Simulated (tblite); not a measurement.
# CH$_{9}$NSi$_{3}$: saddle-point search

System: CH$_{9}$NSi$_{3}$, SMILES C=N[SiH2][SiH2][SiH3].
Method: GFN2-xTB saddle search (eigenvector following) and harmonic vibrations, gas phase (tblite 0.8.0).

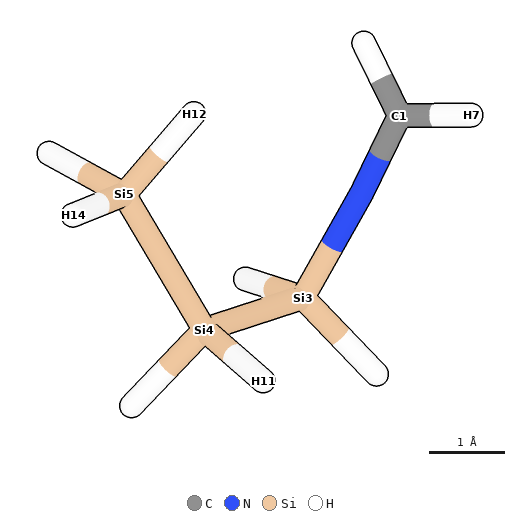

The starting structure (stick view, seen at a tilt; atoms are numbered from 1 in the order of the input).

## The input
```
{"job": {"xc": "GFN2-xTB", "basis": "xTB", "kind": "saddle"}, "charge": 0, "multiplicity": 1}
C      1.946526     1.305186     0.984688
N      1.750508     0.453527     0.106978
Si     1.318994    -0.709050    -1.027107
Si    -0.815849    -1.296972    -0.341800
Si    -2.203298     0.445524     0.279151
H      1.623318     2.345019     0.874549
H      2.465559     1.068198     1.918440
H      1.355331    -0.113594    -2.372160
H      2.317284    -1.789684    -1.023627
H     -1.429964    -2.071388    -1.435924
H     -0.737477    -2.285074     0.748782
H     -1.566233     1.309778     1.278611
H     -2.543456     1.309749    -0.855385
H     -3.481244     0.028778     0.864802
```

The first line tells a small driver script what to run in tblite; the rest is the geometry in Å.

Machine: 1 CPU thread, shared host.

Command:
```bash
OMP_NUM_THREADS=1 python <driver script> task.json out
```

## Output
```
step      E/eV     max force
  0    -402.40892   0.0351
  1    -402.41007   0.0846
  2    -402.40954   0.0144
  3    -402.41000   0.0181
  4    -402.41043   0.0190
  5    -402.41084   0.0410
  6    -402.41064   0.0047
  7    -402.41079   0.0075
  8    -402.41097   0.0096
  9    -402.41119   0.0075
 10    -402.41142   0.0181
 11    -402.41172   0.0051
 12    -402.41204   0.0124
 13    -402.41233   0.0137
 14    -402.41258   0.0129
 15    -402.41279   0.0237
 16    -402.41306   0.0200
 17    -402.41312   0.0210
 18    -402.41276   0.0912
 19    -402.41321   0.0022
lowest wavenumbers (cm-1): -252.5 7.6 29.6 63.5 120.8 212.1
```

## Trajectory as extended XYZ (Å, eV, eV/Å), 12 frames, from step=0 to step=19
```
14
Properties=species:S:1:pos:R:3:forces:R:3 step=0 energy=-402.40892
C     1.9465    1.3052    0.9847    0.0050   0.0180   0.0190
N     1.7505    0.4535    0.1070   -0.0110  -0.0250  -0.0220
Si    1.3190   -0.7091   -1.0271    0.0010   0.0060   0.0090
Si   -0.8158   -1.2970   -0.3418    0.0000   0.0000  -0.0010
Si   -2.2033    0.4455    0.2792   -0.0010  -0.0010   0.0010
H     1.6233    2.3450    0.8745    0.0100   0.0010  -0.0070
H     2.4656    1.0682    1.9184   -0.0060   0.0020   0.0040
H     1.3553   -0.1136   -2.3722   -0.0010  -0.0020   0.0010
H     2.3173   -1.7897   -1.0236    0.0010   0.0010  -0.0020
H    -1.4300   -2.0714   -1.4359    0.0000   0.0020  -0.0030
H    -0.7375   -2.2851    0.7488    0.0020   0.0000  -0.0010
H    -1.5662    1.3098    1.2786    0.0000  -0.0020   0.0010
H    -2.5435    1.3097   -0.8554   -0.0010   0.0000   0.0010
H    -3.4812    0.0288    0.8648   -0.0010  -0.0010   0.0000
14
Properties=species:S:1:pos:R:3:forces:R:3 step=1 energy=-402.41007
C     1.9296    1.3348    0.9641    0.0010   0.0260   0.0140
N     1.7355    0.4646    0.1036    0.0030   0.0070   0.0050
Si    1.3317   -0.7278   -1.0100    0.0100   0.0020  -0.0040
Si   -0.8253   -1.2939   -0.3758   -0.0090  -0.0240  -0.0020
Si   -2.1945    0.4396    0.3098   -0.0040  -0.0020  -0.0020
H     1.6637    2.3868    0.8023    0.0250  -0.0780   0.0210
H     2.3880    1.1033    1.9330   -0.0320   0.0300  -0.0580
H     1.4147   -0.1749   -2.3731    0.0000  -0.0100   0.0240
H     2.3245   -1.8128   -0.9410   -0.0160   0.0210   0.0000
H    -1.4411   -2.0076   -1.5121    0.0120   0.0150   0.0230
H    -0.7749   -2.3339    0.6699   -0.0020   0.0210  -0.0230
H    -1.5247    1.2928    1.2980   -0.0030  -0.0050  -0.0050
H    -2.5758    1.3165   -0.8026    0.0050  -0.0070   0.0120
H    -3.4515    0.0124    0.9339    0.0100   0.0030  -0.0060
14
Properties=species:S:1:pos:R:3:forces:R:3 step=3 energy=-402.41000
C     1.9473    1.3272    0.9642    0.0000   0.0090   0.0040
N     1.7423    0.4647    0.0988   -0.0010  -0.0010  -0.0020
Si    1.3220   -0.7179   -1.0184    0.0020   0.0020   0.0010
Si   -0.8213   -1.2962   -0.3529   -0.0010  -0.0010  -0.0010
Si   -2.2046    0.4380    0.2991   -0.0020   0.0130   0.0040
H     1.6702    2.3767    0.8205    0.0060  -0.0170   0.0020
H     2.4272    1.0911    1.9193   -0.0070   0.0070  -0.0090
H     1.3776   -0.1510   -2.3758    0.0010  -0.0030   0.0040
H     2.3190   -1.7990   -0.9793   -0.0020   0.0030   0.0010
H    -1.4359   -2.0445   -1.4650    0.0000   0.0020   0.0000
H    -0.7517   -2.3073    0.7173    0.0000   0.0010  -0.0030
H    -1.5780    1.2646    1.3377   -0.0070  -0.0100  -0.0110
H    -2.5176    1.3412   -0.8137    0.0030  -0.0080   0.0130
H    -3.4965    0.0123    0.8480    0.0080   0.0040  -0.0030
14
Properties=species:S:1:pos:R:3:forces:R:3 step=5 energy=-402.41084
C     1.9127    1.3524    0.9465    0.0030   0.0030   0.0060
N     1.7270    0.4704    0.0963    0.0020   0.0030   0.0040
Si    1.3377   -0.7409   -1.0018    0.0080   0.0020  -0.0010
Si   -0.8293   -1.2940   -0.3918   -0.0050  -0.0100   0.0010
Si   -2.1831    0.4367    0.3290   -0.0030   0.0030   0.0040
H     1.6631    2.4027    0.7616    0.0080  -0.0280   0.0120
H     2.3474    1.1341    1.9282   -0.0170   0.0130  -0.0350
H     1.4449   -0.2130   -2.3726    0.0010  -0.0060   0.0150
H     2.3264   -1.8261   -0.8970   -0.0100   0.0120   0.0000
H    -1.4477   -1.9760   -1.5448    0.0060   0.0090   0.0110
H    -0.7935   -2.3567    0.6304   -0.0020   0.0100  -0.0120
H    -1.5057    1.2612    1.3367   -0.0070  -0.0070  -0.0090
H    -2.5555    1.3421   -0.7634    0.0050  -0.0080   0.0110
H    -3.4444    0.0071    0.9427    0.0110   0.0040  -0.0060
14
Properties=species:S:1:pos:R:3:forces:R:3 step=6 energy=-402.41064
C     1.9289    1.3438    0.9516    0.0000  -0.0020   0.0000
N     1.7339    0.4687    0.0966   -0.0010  -0.0010   0.0000
Si    1.3307   -0.7317   -1.0079    0.0020   0.0000   0.0000
Si   -0.8263   -1.2954   -0.3744   -0.0010  -0.0030   0.0000
Si   -2.1928    0.4363    0.3179    0.0030  -0.0030  -0.0020
H     1.6665    2.3928    0.7837    0.0000   0.0010  -0.0010
H     2.3847    1.1201    1.9211   -0.0020   0.0010  -0.0020
H     1.4158   -0.1886   -2.3734    0.0010  -0.0020   0.0030
H     2.3229   -1.8150   -0.9301   -0.0020   0.0020   0.0010
H    -1.4432   -2.0040   -1.5111    0.0010   0.0030   0.0020
H    -0.7766   -2.3376    0.6670   -0.0010   0.0020  -0.0040
H    -1.5424    1.2549    1.3466    0.0020   0.0010   0.0030
H    -2.5302    1.3465   -0.7807    0.0000   0.0020  -0.0010
H    -3.4719    0.0092    0.8932   -0.0030  -0.0010   0.0020
14
Properties=species:S:1:pos:R:3:forces:R:3 step=8 energy=-402.41097
C     1.9166    1.3568    0.9363   -0.0010  -0.0020  -0.0020
N     1.7281    0.4724    0.0894    0.0000   0.0020   0.0010
Si    1.3334   -0.7403   -1.0046    0.0020   0.0010   0.0010
Si   -0.8275   -1.2980   -0.3792   -0.0010  -0.0010   0.0000
Si   -2.1836    0.4342    0.3321   -0.0010   0.0070   0.0010
H     1.6557    2.4040    0.7549    0.0000  -0.0020  -0.0010
H     2.3647    1.1436    1.9117   -0.0020   0.0010  -0.0020
H     1.4284   -0.2125   -2.3754    0.0010  -0.0020   0.0020
H     2.3251   -1.8225   -0.9078   -0.0010   0.0010   0.0010
H    -1.4483   -1.9901   -1.5238    0.0010   0.0020   0.0010
H    -0.7843   -2.3521    0.6503   -0.0010   0.0010  -0.0020
H    -1.5424    1.2167    1.3949   -0.0030  -0.0050  -0.0060
H    -2.4859    1.3777   -0.7493    0.0020  -0.0050   0.0080
H    -3.4801    0.0102    0.8706    0.0050   0.0020  -0.0010
14
Properties=species:S:1:pos:R:3:forces:R:3 step=10 energy=-402.41142
C     1.8973    1.3751    0.9157   -0.0010  -0.0040  -0.0040
N     1.7198    0.4769    0.0809    0.0010   0.0040   0.0040
Si    1.3386   -0.7535   -0.9982    0.0030   0.0020   0.0010
Si   -0.8300   -1.3006   -0.3899   -0.0010  -0.0010   0.0000
Si   -2.1696    0.4313    0.3526   -0.0020   0.0130   0.0020
H     1.6388    2.4191    0.7139    0.0010  -0.0040   0.0000
H     2.3331    1.1779    1.9001   -0.0030   0.0010  -0.0040
H     1.4523   -0.2483   -2.3761    0.0010  -0.0020   0.0030
H     2.3280   -1.8348   -0.8707   -0.0020   0.0020   0.0010
H    -1.4554   -1.9641   -1.5489    0.0010   0.0020   0.0020
H    -0.7995   -2.3752    0.6188   -0.0010   0.0020  -0.0030
H    -1.5340    1.1701    1.4502   -0.0070  -0.0080  -0.0120
H    -2.4372    1.4131   -0.7042    0.0030  -0.0110   0.0140
H    -3.4822    0.0129    0.8557    0.0090   0.0040  -0.0020
14
Properties=species:S:1:pos:R:3:forces:R:3 step=12 energy=-402.41204
C     1.8687    1.3982    0.8927   -0.0010  -0.0080  -0.0060
N     1.7086    0.4814    0.0746    0.0010   0.0070   0.0070
Si    1.3495   -0.7733   -0.9842    0.0050   0.0020   0.0010
Si   -0.8354   -1.2995   -0.4157   -0.0040  -0.0080  -0.0010
Si   -2.1501    0.4280    0.3803    0.0050   0.0010  -0.0010
H     1.6212    2.4386    0.6595    0.0020  -0.0090   0.0020
H     2.2772    1.2222    1.8930   -0.0050   0.0030  -0.0110
H     1.5017   -0.3018   -2.3706    0.0000  -0.0030   0.0090
H     2.3303   -1.8557   -0.8051   -0.0060   0.0070   0.0000
H    -1.4638   -1.9087   -1.6031    0.0050   0.0050   0.0090
H    -0.8318   -2.4115    0.5529   -0.0010   0.0080  -0.0080
H    -1.4928    1.1391    1.4825   -0.0010  -0.0030  -0.0030
H    -2.4254    1.4328   -0.6515    0.0020  -0.0030   0.0040
H    -3.4580    0.0104    0.8947   -0.0010  -0.0010   0.0010
14
Properties=species:S:1:pos:R:3:forces:R:3 step=13 energy=-402.41233
C     1.8521    1.4121    0.8774   -0.0010  -0.0100  -0.0080
N     1.7023    0.4840    0.0701    0.0020   0.0100   0.0090
Si    1.3553   -0.7849   -0.9760    0.0060   0.0020   0.0000
Si   -0.8383   -1.2988   -0.4297   -0.0040  -0.0090  -0.0010
Si   -2.1386    0.4252    0.3970    0.0050   0.0030  -0.0010
H     1.6096    2.4494    0.6260    0.0030  -0.0100   0.0020
H     2.2463    1.2498    1.8857   -0.0060   0.0030  -0.0120
H     1.5291   -0.3334   -2.3665    0.0000  -0.0030   0.0100
H     2.3304   -1.8672   -0.7674   -0.0070   0.0080  -0.0010
H    -1.4681   -1.8771   -1.6319    0.0050   0.0060   0.0100
H    -0.8500   -2.4308    0.5157   -0.0010   0.0090  -0.0090
H    -1.4730    1.1142    1.5086   -0.0030  -0.0040  -0.0060
H    -2.4094    1.4484   -0.6180    0.0020  -0.0050   0.0060
H    -3.4479    0.0088    0.9088    0.0000   0.0000   0.0000
14
Properties=species:S:1:pos:R:3:forces:R:3 step=15 energy=-402.41279
C     1.8175    1.4458    0.8375   -0.0020  -0.0150  -0.0120
N     1.6889    0.4914    0.0575    0.0030   0.0140   0.0130
Si    1.3675   -0.8106   -0.9560    0.0090   0.0040   0.0000
Si   -0.8446   -1.2964   -0.4589   -0.0080  -0.0170  -0.0020
Si   -2.1138    0.4162    0.4376    0.0050   0.0060  -0.0020
H     1.5877    2.4751    0.5439    0.0050  -0.0170   0.0050
H     2.1793    1.3161    1.8628   -0.0080   0.0040  -0.0200
H     1.5897   -0.4075   -2.3547   -0.0020  -0.0050   0.0170
H     2.3281   -1.8914   -0.6794   -0.0110   0.0140  -0.0030
H    -1.4763   -1.8019   -1.6933    0.0100   0.0080   0.0200
H    -0.8909   -2.4727    0.4307    0.0000   0.0180  -0.0150
H    -1.4412    1.0428    1.5817   -0.0060  -0.0070  -0.0110
H    -2.3574    1.4884   -0.5334    0.0030  -0.0090   0.0100
H    -3.4345    0.0048    0.9239    0.0020   0.0010  -0.0010
14
Properties=species:S:1:pos:R:3:forces:R:3 step=17 energy=-402.41312
C     1.7909    1.4774    0.7973   -0.0010  -0.0110  -0.0080
N     1.6786    0.4992    0.0447    0.0020   0.0120   0.0100
Si    1.3778   -0.8333   -0.9348    0.0080   0.0020  -0.0010
Si   -0.8506   -1.2912   -0.4856   -0.0070  -0.0140  -0.0030
Si   -2.0948    0.4045    0.4752    0.0100  -0.0060  -0.0070
H     1.5771    2.4980    0.4642    0.0040  -0.0150   0.0060
H     2.1216    1.3787    1.8363   -0.0060   0.0030  -0.0170
H     1.6459   -0.4776   -2.3381   -0.0020  -0.0030   0.0150
H     2.3207   -1.9112   -0.5942   -0.0100   0.0120  -0.0040
H    -1.4801   -1.7270   -1.7471    0.0090   0.0060   0.0180
H    -0.9297   -2.5057    0.3485    0.0000   0.0170  -0.0120
H    -1.4209    0.9682    1.6495    0.0030   0.0000   0.0030
H    -2.3103    1.5217   -0.4491    0.0010   0.0030  -0.0020
H    -3.4263   -0.0018    0.9333   -0.0100  -0.0040   0.0030
14
Properties=species:S:1:pos:R:3:forces:R:3 step=19 energy=-402.41321
C     1.7904    1.4787    0.7943    0.0000   0.0010   0.0000
N     1.6783    0.4997    0.0434    0.0000  -0.0010   0.0000
Si    1.3774   -0.8335   -0.9344   -0.0010   0.0000   0.0000
Si   -0.8504   -1.2912   -0.4851    0.0010   0.0010   0.0010
Si   -2.0943    0.4033    0.4766    0.0000  -0.0010  -0.0010
H     1.5763    2.4984    0.4603    0.0000   0.0010  -0.0010
H     2.1213    1.3817    1.8328    0.0000   0.0000   0.0010
H     1.6456   -0.4794   -2.3371    0.0000   0.0000  -0.0010
H     2.3197   -1.9103   -0.5928    0.0010  -0.0010   0.0000
H    -1.4796   -1.7264   -1.7454   -0.0010   0.0000  -0.0010
H    -0.9293   -2.5047    0.3481    0.0000  -0.0020   0.0010
H    -1.4253    0.9582    1.6581    0.0010   0.0000   0.0020
H    -2.2995    1.5262   -0.4432    0.0000   0.0020  -0.0010
H    -3.4306   -0.0006    0.9243   -0.0010   0.0000   0.0000
```

## Key numbers

```csv
quantity,value
outcome,converged
total energy,−402.4132 eV
point group,C1
wall time,15 s
peak memory,0.18 GiB
```

Hardware: one thread of Intel Xeon at 2.5 GHz. The machine was shared with other jobs.
